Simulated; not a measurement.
# Run report: CH6OZn, molecular dynamics (part 1 of 4)

- system: CH6OZn
- method: RKS B3LYP/def2-SVP

It belongs to a series of runs on one base structure; here: dynamics from the highest image of the converged band.

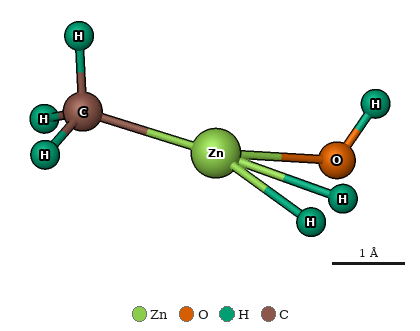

*The starting structure (ball-and-stick view, seen at a tilt). Sticks mark near contacts.*

Bond lengths as drawn: C–H 1.10 Å, C–Zn 1.96 Å, H–O 0.97 Å, H–Zn 1.89 to 1.91 Å and O–Zn 1.98 Å.

Summary

| quantity | value |
| --- | --- |
| outcome | finished |
| mean temperature over the second half | 857 K |
| trajectory | 200 steps, 100 fs |
| ensemble | nve |
| temperature in the input | 300.0 K |
| time step | 0.5 fs |
| potential energy (last step) | −51592.9427 eV |
| mean-field energy (last step) | −51592.9427 eV |
| largest force (length of the vector) (last step) | 1.788 eV/Å |
| hardware | 2 threads of Arm Neoverse V2, 24 GiB of memory available, shared host |
| wall time | 5.5 min (CPU time 11 min) |
| peak memory | 0.17 GiB |

Notes

So short a trajectory is not equilibrated.

The input
```yaml
crystal:
  periodic: [false, false, false]
  atoms:
    - { symbol: Zn, position_ang: [0.379861, 0.119961, -0.076355] }
    - { symbol: O, position_ang: [-0.088642, 0.114828, 1.844743] }
    - { symbol: H, position_ang: [-0.386647, -0.695071, 2.286476] }
    - { symbol: C, position_ang: [-0.122125, -0.014566, -1.962021] }
    - { symbol: H, position_ang: [-0.246133, -1.068219, -2.260236] }
    - { symbol: H, position_ang: [-1.074899, 0.506301, -2.14838] }
    - { symbol: H, position_ang: [0.650341, 0.434032, -2.605762] }
    - { symbol: H, position_ang: [1.942176, 0.372643, 1.000252] }
    - { symbol: H, position_ang: [1.171866, 0.225688, 1.634681] }
basis:
  gaussian: { orbitals: def2-SVP }
hamiltonian:
  xc: b3lyp
md:
  timestep: 0.5
  n_steps: 200
  ensemble: nve
  temperature: 300.0
  initial_velocities: maxwell_boltzmann
  seed: 10882
```

Command:
```bash
dft run input.yaml --threads 2 --pin off --max-ram 3072MiB --backend cpu --events-out ev --progress --plain --runs-dir out
```

What the program printed
```
Engine: dft, aarch64-unknown-linux-gnu
Functional definition: B3LYP
  parameter a0 = 0.2
  parameter ax = 0.72
  parameter ac = 0.81
  exchange = (1 - a0 - ax)*slater_x + ax*b88_x + a0*exact_x
  correlation = (1 - ac)*vwn_rpa_c + ac*lyp_c
949 factors; integrals over basis functions are off by at most 3.8e-4 eV
mean field evaluation 1: about -51580.9428 eV, gradient 7.7e1 eV
mean field evaluation 2: about -51557.9471 eV, gradient 1.3e2 eV
mean field evaluation 4: about -51592.3012 eV, gradient 8.5e0 eV
mean field evaluation 8: about -51592.5067 eV, gradient 1.1e-1 eV
mean field -51592.50674754 eV, -1895.9896523150 hartree, gradient 5.3e-5 eV, S^2 0.000000; 0 other end points of the search recorded, 0 dependent functions left out
the calculation of the forces begins
reference -51592.50699296 eV, -1895.9896613340 hartree; 25, 25 occupied and 64, 64 virtual orbitals, 949 factors
md step     0: t =     0.00 fs  T =   300.0 K  F+E_penalty+E_count = -51592.50674754 eV  E_kin = 0.271446 eV  conserved = -51592.23530154 eV  (25 SCF iters)
these checks for a lower state are left out or cut short: starts, cluster_reference, orbital_swaps, neighbouring_geometries, increment
949 factors; integrals over basis functions are off by at most 3.9e-4 eV
mean field evaluation 16: about -51592.4470 eV, gradient 1.0e0 eV
mean field -51592.49977077 eV, -1895.9893959235 hartree, gradient 8.9e-6 eV, S^2 0.000000; 0 other end points of the search recorded, 0 dependent functions left out
the calculation of the forces begins
reference -51592.50001644 eV, -1895.9894049515 hartree; 25, 25 occupied and 64, 64 virtual orbitals, 949 factors
md step     1: t =     0.50 fs  T =   292.5 K  F+E_penalty+E_count = -51592.49977077 eV  E_kin = 0.264655 eV  conserved = -51592.23511543 eV  (30 SCF iters)
[... from here on the SCF iterations and repeated set-up lines of each step are left out, up to the last step ...]
md step     2: t =     1.00 fs  T =   272.8 K  F+E_penalty+E_count = -51592.48156918 eV  E_kin = 0.246828 eV  conserved = -51592.23474116 eV  (31 SCF iters)
md step     3: t =     1.50 fs  T =   247.0 K  F+E_penalty+E_count = -51592.45783328 eV  E_kin = 0.223516 eV  conserved = -51592.23431691 eV  (31 SCF iters)
md step     4: t =     2.00 fs  T =   222.3 K  F+E_penalty+E_count = -51592.43511290 eV  E_kin = 0.201132 eV  conserved = -51592.23398092 eV  (31 SCF iters)
md step     5: t =     2.50 fs  T =   204.2 K  F+E_penalty+E_count = -51592.41862053 eV  E_kin = 0.184786 eV  conserved = -51592.23383405 eV  (31 SCF iters)
md step     6: t =     3.00 fs  T =   195.3 K  F+E_penalty+E_count = -51592.41062943 eV  E_kin = 0.176719 eV  conserved = -51592.23391055 eV  (31 SCF iters)
md step     7: t =     3.50 fs  T =   194.3 K  F+E_penalty+E_count = -51592.40993946 eV  E_kin = 0.175775 eV  conserved = -51592.23416487 eV  (31 SCF iters)
md step     8: t =     4.00 fs  T =   196.8 K  F+E_penalty+E_count = -51592.41259691 eV  E_kin = 0.178112 eV  conserved = -51592.23448499 eV  (31 SCF iters)
md step     9: t =     4.50 fs  T =   197.7 K  F+E_penalty+E_count = -51592.41365705 eV  E_kin = 0.178928 eV  conserved = -51592.23472917 eV  (31 SCF iters)
md step    10: t =     5.00 fs  T =   193.0 K  F+E_penalty+E_count = -51592.40939569 eV  E_kin = 0.174615 eV  conserved = -51592.23478056 eV  (31 SCF iters)
md step    11: t =     5.50 fs  T =   181.8 K  F+E_penalty+E_count = -51592.39909783 eV  E_kin = 0.164491 eV  conserved = -51592.23460670 eV  (31 SCF iters)
md step    12: t =     6.00 fs  T =   167.1 K  F+E_penalty+E_count = -51592.38551673 eV  E_kin = 0.151226 eV  conserved = -51592.23429107 eV  (31 SCF iters)
md step    13: t =     6.50 fs  T =   154.2 K  F+E_penalty+E_count = -51592.37356151 eV  E_kin = 0.139564 eV  conserved = -51592.23399739 eV  (31 SCF iters)
md step    14: t =     7.00 fs  T =   148.0 K  F+E_penalty+E_count = -51592.36779518 eV  E_kin = 0.133925 eV  conserved = -51592.23387010 eV  (31 SCF iters)
md step    15: t =     7.50 fs  T =   150.6 K  F+E_penalty+E_count = -51592.37025139 eV  E_kin = 0.136309 eV  conserved = -51592.23394195 eV  (31 SCF iters)
md step    16: t =     8.00 fs  T =   161.1 K  F+E_penalty+E_count = -51592.37990028 eV  E_kin = 0.145763 eV  conserved = -51592.23413693 eV  (26 SCF iters)
md step    17: t =     8.50 fs  T =   176.2 K  F+E_penalty+E_count = -51592.39375320 eV  E_kin = 0.159403 eV  conserved = -51592.23435029 eV  (31 SCF iters)
md step    18: t =     9.00 fs  T =   192.3 K  F+E_penalty+E_count = -51592.40847125 eV  E_kin = 0.173954 eV  conserved = -51592.23451719 eV  (31 SCF iters)
md step    19: t =     9.50 fs  T =   206.5 K  F+E_penalty+E_count = -51592.42143664 eV  E_kin = 0.186814 eV  conserved = -51592.23462277 eV  (30 SCF iters)
md step    20: t =    10.00 fs  T =   217.1 K  F+E_penalty+E_count = -51592.43106858 eV  E_kin = 0.196392 eV  conserved = -51592.23467667 eV  (30 SCF iters)
md step    21: t =    10.50 fs  T =   223.3 K  F+E_penalty+E_count = -51592.43672492 eV  E_kin = 0.202038 eV  conserved = -51592.23468739 eV  (30 SCF iters)
md step    22: t =    11.00 fs  T =   225.3 K  F+E_penalty+E_count = -51592.43855150 eV  E_kin = 0.203893 eV  conserved = -51592.23465871 eV  (30 SCF iters)
md step    23: t =    11.50 fs  T =   224.1 K  F+E_penalty+E_count = -51592.43738790 eV  E_kin = 0.202795 eV  conserved = -51592.23459274 eV  (30 SCF iters)
md step    24: t =    12.00 fs  T =   221.2 K  F+E_penalty+E_count = -51592.43468349 eV  E_kin = 0.200187 eV  conserved = -51592.23449609 eV  (30 SCF iters)
md step    25: t =    12.50 fs  T =   218.8 K  F+E_penalty+E_count = -51592.43234552 eV  E_kin = 0.197964 eV  conserved = -51592.23438161 eV  (30 SCF iters)
md step    26: t =    13.00 fs  T =   219.1 K  F+E_penalty+E_count = -51592.43250639 eV  E_kin = 0.198241 eV  conserved = -51592.23426502 eV  (30 SCF iters)
md step    27: t =    13.50 fs  T =   224.5 K  F+E_penalty+E_count = -51592.43725888 eV  E_kin = 0.203096 eV  conserved = -51592.23416305 eV  (29 SCF iters)
md step    28: t =    14.00 fs  T =   236.8 K  F+E_penalty+E_count = -51592.44838305 eV  E_kin = 0.214285 eV  conserved = -51592.23409840 eV  (29 SCF iters)
md step    29: t =    14.50 fs  T =   257.4 K  F+E_penalty+E_count = -51592.46698222 eV  E_kin = 0.232874 eV  conserved = -51592.23410781 eV  (29 SCF iters)
md step    30: t =    15.00 fs  T =   285.9 K  F+E_penalty+E_count = -51592.49290607 eV  E_kin = 0.258668 eV  conserved = -51592.23423797 eV  (29 SCF iters)
md step    31: t =    15.50 fs  T =   320.0 K  F+E_penalty+E_count = -51592.52407113 eV  E_kin = 0.289566 eV  conserved = -51592.23450483 eV  (29 SCF iters)
md step    32: t =    16.00 fs  T =   355.3 K  F+E_penalty+E_count = -51592.55629128 eV  E_kin = 0.321451 eV  conserved = -51592.23484012 eV  (29 SCF iters)
md step    33: t =    16.50 fs  T =   386.0 K  F+E_penalty+E_count = -51592.58436735 eV  E_kin = 0.349273 eV  conserved = -51592.23509399 eV  (29 SCF iters)
md step    34: t =    17.00 fs  T =   408.1 K  F+E_penalty+E_count = -51592.60436471 eV  E_kin = 0.369244 eV  conserved = -51592.23512108 eV  (26 SCF iters)
md step    35: t =    17.50 fs  T =   421.0 K  F+E_penalty+E_count = -51592.61582145 eV  E_kin = 0.380945 eV  conserved = -51592.23487596 eV  (29 SCF iters)
md step    36: t =    18.00 fs  T =   428.8 K  F+E_penalty+E_count = -51592.62243416 eV  E_kin = 0.387986 eV  conserved = -51592.23444851 eV  (30 SCF iters)
md step    37: t =    18.50 fs  T =   438.5 K  F+E_penalty+E_count = -51592.63073744 eV  E_kin = 0.396730 eV  conserved = -51592.23400740 eV  (29 SCF iters)
md step    38: t =    19.00 fs  T =   457.3 K  F+E_penalty+E_count = -51592.64751881 eV  E_kin = 0.413794 eV  conserved = -51592.23372471 eV  (29 SCF iters)
md step    39: t =    19.50 fs  T =   490.1 K  F+E_penalty+E_count = -51592.67713986 eV  E_kin = 0.443425 eV  conserved = -51592.23371484 eV  (29 SCF iters)
md step    40: t =    20.00 fs  T =   536.8 K  F+E_penalty+E_count = -51592.71972227 eV  E_kin = 0.485715 eV  conserved = -51592.23400770 eV  (29 SCF iters)
md step    41: t =    20.50 fs  T =   592.5 K  F+E_penalty+E_count = -51592.77067912 eV  E_kin = 0.536135 eV  conserved = -51592.23454382 eV  (29 SCF iters)
md step    42: t =    21.00 fs  T =   648.2 K  F+E_penalty+E_count = -51592.82170775 eV  E_kin = 0.586532 eV  conserved = -51592.23517542 eV  (29 SCF iters)
md step    43: t =    21.50 fs  T =   693.5 K  F+E_penalty+E_count = -51592.86317774 eV  E_kin = 0.627495 eV  conserved = -51592.23568315 eV  (28 SCF iters)
md step    44: t =    22.00 fs  T =   720.3 K  F+E_penalty+E_count = -51592.88760542 eV  E_kin = 0.651780 eV  conserved = -51592.23582535 eV  (28 SCF iters)
md step    45: t =    22.50 fs  T =   727.1 K  F+E_penalty+E_count = -51592.89333677 eV  E_kin = 0.657884 eV  conserved = -51592.23545243 eV  (28 SCF iters)
md step    46: t =    23.00 fs  T =   720.5 K  F+E_penalty+E_count = -51592.88661855 eV  E_kin = 0.651955 eV  conserved = -51592.23466346 eV  (28 SCF iters)
md step    47: t =    23.50 fs  T =   713.9 K  F+E_penalty+E_count = -51592.87983526 eV  E_kin = 0.645980 eV  conserved = -51592.23385482 eV  (28 SCF iters)
md step    48: t =    24.00 fs  T =   720.5 K  F+E_penalty+E_count = -51592.88540763 eV  E_kin = 0.651893 eV  conserved = -51592.23351449 eV  (28 SCF iters)
md step    49: t =    24.50 fs  T =   745.6 K  F+E_penalty+E_count = -51592.90851814 eV  E_kin = 0.674661 eV  conserved = -51592.23385695 eV  (28 SCF iters)
md step    50: t =    25.00 fs  T =   783.9 K  F+E_penalty+E_count = -51592.94393256 eV  E_kin = 0.709280 eV  conserved = -51592.23465211 eV  (28 SCF iters)
md step    51: t =    25.50 fs  T =   822.2 K  F+E_penalty+E_count = -51592.97937828 eV  E_kin = 0.743953 eV  conserved = -51592.23542566 eV  (28 SCF iters)
md step    52: t =    26.00 fs  T =   847.5 K  F+E_penalty+E_count = -51593.00265222 eV  E_kin = 0.766850 eV  conserved = -51592.23580237 eV  (28 SCF iters)
md step    53: t =    26.50 fs  T =   852.9 K  F+E_penalty+E_count = -51593.00744407 eV  E_kin = 0.771758 eV  conserved = -51592.23568631 eV  (26 SCF iters)
md step    54: t =    27.00 fs  T =   839.8 K  F+E_penalty+E_count = -51592.99507900 eV  E_kin = 0.759872 eV  conserved = -51592.23520744 eV  (28 SCF iters)
md step    55: t =    27.50 fs  T =   815.8 K  F+E_penalty+E_count = -51592.97269905 eV  E_kin = 0.738111 eV  conserved = -51592.23458814 eV  (28 SCF iters)
md step    56: t =    28.00 fs  T =   791.1 K  F+E_penalty+E_count = -51592.94984805 eV  E_kin = 0.715809 eV  conserved = -51592.23403878 eV  (29 SCF iters)
md step    57: t =    28.50 fs  T =   775.2 K  F+E_penalty+E_count = -51592.93509891 eV  E_kin = 0.701383 eV  conserved = -51592.23371564 eV  (29 SCF iters)
md step    58: t =    29.00 fs  T =   773.4 K  F+E_penalty+E_count = -51592.93348910 eV  E_kin = 0.699778 eV  conserved = -51592.23371150 eV  (28 SCF iters)
md step    59: t =    29.50 fs  T =   785.8 K  F+E_penalty+E_count = -51592.94502582 eV  E_kin = 0.710984 eV  conserved = -51592.23404146 eV  (28 SCF iters)
md step    60: t =    30.00 fs  T =   806.7 K  F+E_penalty+E_count = -51592.96451400 eV  E_kin = 0.729898 eV  conserved = -51592.23461643 eV  (28 SCF iters)
md step    61: t =    30.50 fs  T =   826.5 K  F+E_penalty+E_count = -51592.98308854 eV  E_kin = 0.747864 eV  conserved = -51592.23522426 eV  (28 SCF iters)
md step    62: t =    31.00 fs  T =   835.6 K  F+E_penalty+E_count = -51592.99162304 eV  E_kin = 0.756053 eV  conserved = -51592.23557045 eV  (28 SCF iters)
md step    63: t =    31.50 fs  T =   828.7 K  F+E_penalty+E_count = -51592.98524055 eV  E_kin = 0.749818 eV  conserved = -51592.23542233 eV  (28 SCF iters)
md step    64: t =    32.00 fs  T =   808.8 K  F+E_penalty+E_count = -51592.96666500 eV  E_kin = 0.731854 eV  conserved = -51592.23481100 eV  (28 SCF iters)
md step    65: t =    32.50 fs  T =   786.2 K  F+E_penalty+E_count = -51592.94549438 eV  E_kin = 0.711389 eV  conserved = -51592.23410582 eV  (29 SCF iters)
md step    66: t =    33.00 fs  T =   772.3 K  F+E_penalty+E_count = -51592.93255359 eV  E_kin = 0.698772 eV  conserved = -51592.23378164 eV  (29 SCF iters)
md step    67: t =    33.50 fs  T =   772.3 K  F+E_penalty+E_count = -51592.93285075 eV  E_kin = 0.698824 eV  conserved = -51592.23402704 eV  (29 SCF iters)
md step    68: t =    34.00 fs  T =   782.6 K  F+E_penalty+E_count = -51592.94275104 eV  E_kin = 0.708145 eV  conserved = -51592.23460591 eV  (28 SCF iters)
md step    69: t =    34.50 fs  T =   793.8 K  F+E_penalty+E_count = -51592.95338513 eV  E_kin = 0.718281 eV  conserved = -51592.23510429 eV  (28 SCF iters)
md step    70: t =    35.00 fs  T =   797.5 K  F+E_penalty+E_count = -51592.95681670 eV  E_kin = 0.721553 eV  conserved = -51592.23526333 eV  (28 SCF iters)
md step    71: t =    35.50 fs  T =   790.3 K  F+E_penalty+E_count = -51592.95015519 eV  E_kin = 0.715076 eV  conserved = -51592.23507920 eV  (28 SCF iters)
md step    72: t =    36.00 fs  T =   774.9 K  F+E_penalty+E_count = -51592.93586074 eV  E_kin = 0.701154 eV  conserved = -51592.23470661 eV  (26 SCF iters)
md step    73: t =    36.50 fs  T =   757.3 K  F+E_penalty+E_count = -51592.91950427 eV  E_kin = 0.685179 eV  conserved = -51592.23432485 eV  (29 SCF iters)
md step    74: t =    37.00 fs  T =   743.7 K  F+E_penalty+E_count = -51592.90696810 eV  E_kin = 0.672901 eV  conserved = -51592.23406759 eV  (29 SCF iters)
md step    75: t =    37.50 fs  T =   738.5 K  F+E_penalty+E_count = -51592.90226064 eV  E_kin = 0.668252 eV  conserved = -51592.23400875 eV  (28 SCF iters)
md step    76: t =    38.00 fs  T =   742.8 K  F+E_penalty+E_count = -51592.90627499 eV  E_kin = 0.672108 eV  conserved = -51592.23416662 eV  (29 SCF iters)
md step    77: t =    38.50 fs  T =   753.7 K  F+E_penalty+E_count = -51592.91650369 eV  E_kin = 0.682005 eV  conserved = -51592.23449851 eV  (29 SCF iters)
md step    78: t =    39.00 fs  T =   765.8 K  F+E_penalty+E_count = -51592.92779212 eV  E_kin = 0.692905 eV  conserved = -51592.23488705 eV  (29 SCF iters)
md step    79: t =    39.50 fs  T =   772.7 K  F+E_penalty+E_count = -51592.93428990 eV  E_kin = 0.699148 eV  conserved = -51592.23514178 eV  (28 SCF iters)
md step    80: t =    40.00 fs  T =   770.8 K  F+E_penalty+E_count = -51592.93245833 eV  E_kin = 0.697397 eV  conserved = -51592.23506135 eV  (28 SCF iters)
md step    81: t =    40.50 fs  T =   762.0 K  F+E_penalty+E_count = -51592.92404925 eV  E_kin = 0.689467 eV  conserved = -51592.23458181 eV  (28 SCF iters)
md step    82: t =    41.00 fs  T =   754.7 K  F+E_penalty+E_count = -51592.91681040 eV  E_kin = 0.682887 eV  conserved = -51592.23392368 eV  (28 SCF iters)
md step    83: t =    41.50 fs  T =   759.7 K  F+E_penalty+E_count = -51592.92091678 eV  E_kin = 0.687378 eV  conserved = -51592.23353854 eV  (29 SCF iters)
md step    84: t =    42.00 fs  T =   782.9 K  F+E_penalty+E_count = -51592.94217838 eV  E_kin = 0.708404 eV  conserved = -51592.23377421 eV  (29 SCF iters)
md step    85: t =    42.50 fs  T =   820.5 K  F+E_penalty+E_count = -51592.97695411 eV  E_kin = 0.742408 eV  conserved = -51592.23454616 eV  (29 SCF iters)
md step    86: t =    43.00 fs  T =   859.9 K  F+E_penalty+E_count = -51593.01343772 eV  E_kin = 0.778052 eV  conserved = -51592.23538571 eV  (28 SCF iters)
md step    87: t =    43.50 fs  T =   887.3 K  F+E_penalty+E_count = -51593.03861957 eV  E_kin = 0.802804 eV  conserved = -51592.23581559 eV  (28 SCF iters)
md step    88: t =    44.00 fs  T =   895.1 K  F+E_penalty+E_count = -51593.04554829 eV  E_kin = 0.809891 eV  conserved = -51592.23565745 eV  (28 SCF iters)
md step    89: t =    44.50 fs  T =   885.5 K  F+E_penalty+E_count = -51593.03625622 eV  E_kin = 0.801198 eV  conserved = -51592.23505837 eV  (28 SCF iters)
md step    90: t =    45.00 fs  T =   868.0 K  F+E_penalty+E_count = -51593.01972686 eV  E_kin = 0.785399 eV  conserved = -51592.23432764 eV  (28 SCF iters)
md step    91: t =    45.50 fs  T =   854.8 K  F+E_penalty+E_count = -51593.00720542 eV  E_kin = 0.773443 eV  conserved = -51592.23376254 eV  (26 SCF iters)
md step    92: t =    46.00 fs  T =   855.4 K  F+E_penalty+E_count = -51593.00752369 eV  E_kin = 0.773975 eV  conserved = -51592.23354836 eV  (28 SCF iters)
md step    93: t =    46.50 fs  T =   873.5 K  F+E_penalty+E_count = -51593.02407910 eV  E_kin = 0.790343 eV  conserved = -51592.23373597 eV  (28 SCF iters)
md step    94: t =    47.00 fs  T =   905.9 K  F+E_penalty+E_count = -51593.05395589 eV  E_kin = 0.819702 eV  conserved = -51592.23425402 eV  (28 SCF iters)
md step    95: t =    47.50 fs  T =   943.9 K  F+E_penalty+E_count = -51593.08902459 eV  E_kin = 0.854087 eV  conserved = -51592.23493801 eV  (28 SCF iters)
md step    96: t =    48.00 fs  T =   976.0 K  F+E_penalty+E_count = -51593.11863782 eV  E_kin = 0.883093 eV  conserved = -51592.23554484 eV  (28 SCF iters)
md step    97: t =    48.50 fs  T =   992.2 K  F+E_penalty+E_count = -51593.13354925 eV  E_kin = 0.897752 eV  conserved = -51592.23579731 eV  (28 SCF iters)
md step    98: t =    49.00 fs  T =   988.9 K  F+E_penalty+E_count = -51593.13023429 eV  E_kin = 0.894738 eV  conserved = -51592.23549596 eV  (28 SCF iters)
md step    99: t =    49.50 fs  T =   971.6 K  F+E_penalty+E_count = -51593.11377321 eV  E_kin = 0.879078 eV  conserved = -51592.23469505 eV  (28 SCF iters)
md step   100: t =    50.00 fs  T =   953.7 K  F+E_penalty+E_count = -51593.09673067 eV  E_kin = 0.862940 eV  conserved = -51592.23379064 eV  (28 SCF iters)
md step   101: t =    50.50 fs  T =   950.1 K  F+E_penalty+E_count = -51593.09298920 eV  E_kin = 0.859661 eV  conserved = -51592.23332819 eV  (28 SCF iters)
md step   102: t =    51.00 fs  T =   968.1 K  F+E_penalty+E_count = -51593.10957490 eV  E_kin = 0.875979 eV  conserved = -51592.23359638 eV  (28 SCF iters)
md step   103: t =    51.50 fs  T =  1003.5 K  F+E_penalty+E_count = -51593.14237533 eV  E_kin = 0.907978 eV  conserved = -51592.23439695 eV  (28 SCF iters)
md step   104: t =    52.00 fs  T =  1043.1 K  F+E_penalty+E_count = -51593.17904261 eV  E_kin = 0.943808 eV  conserved = -51592.23523444 eV  (28 SCF iters)
```
